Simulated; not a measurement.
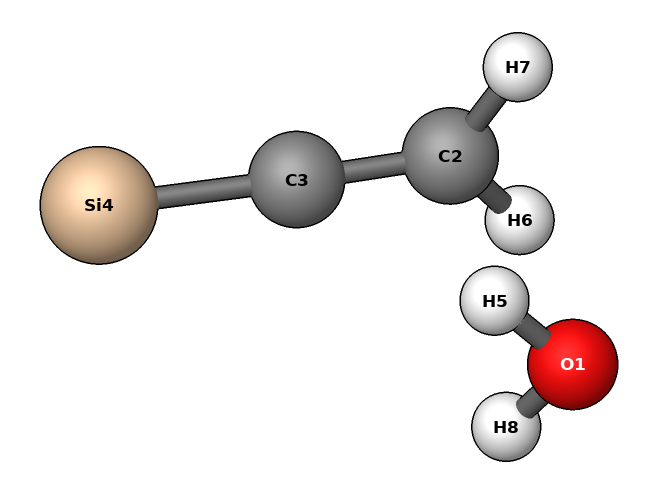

The questions are on Mulliken charges. Computed geometry: PBE-D4/def2-SVP optimisation. No frequency run is at hand to confirm it as a minimum. Properties computed with RKS PBE-D4/def2-SVP.

> Which atom carries the highest charge (most positive or least negative)?

H5, H8 (0.15 e).

> And the lowest?

O1 (−0.24 e).

Give the Mulliken charges atom by atom.

```
atom  value (e)
  O1      −0.24
  C2      −0.07
  C3      −0.23
 Si4       0.07
  H5       0.15
  H6       0.08
  H7       0.08
  H8       0.15
```

Mulliken values depend strongly on the basis set and can even reverse the polarity of a bond.

Timing: the run behind this (8 atoms in its input) took 28 s (wall time) on 2 threads of Arm Neoverse V2. The host was shared, so the time is rough. The program was a development build.
